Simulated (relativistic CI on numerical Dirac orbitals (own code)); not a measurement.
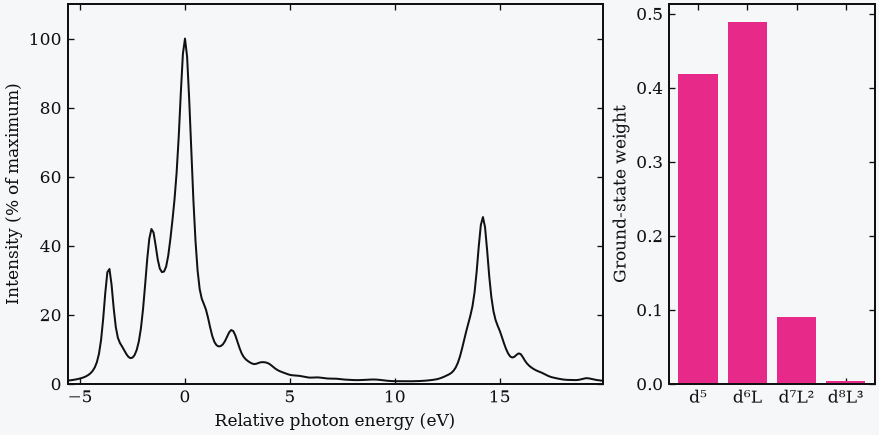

L₂,₃ X-ray absorption of nominal Co⁴⁺ (d⁵) with Δ = 1.8, U_dd = 7.2, U_pd = 8.2, 10Dq = 1.75 (ligand 0.7), V(eg) = 2.75, V(t2g) = −1.16 eV, final-state hopping scaled by 1. Charge-transfer multiplet model of a cubic metal–ligand cluster, up to 3 ligand holes (L), atomic integrals computed for Dirac–Coulomb–Breit ions and scaled by 0.7, 300 K, Voigt broadening (Lorentzian 0.4 eV, Gaussian 0.3 eV). Energies are counted from the highest peak in the lower part of the range.

### What does the figure show?

The main maxima lie at −3.6 eV (33), −1.6 eV (45), 0.0 eV (100), 2.2 eV (16), 14.2 eV (48) and 15.9 eV (9), heights in % of the largest. The features below about 10 eV belong to the L₃ edge, those above mostly to the L₂ edge. The ground state is 42 % d⁵, 49 % d⁶L and 9 % d⁷L², with 5.68 d electrons and S = 0.54.
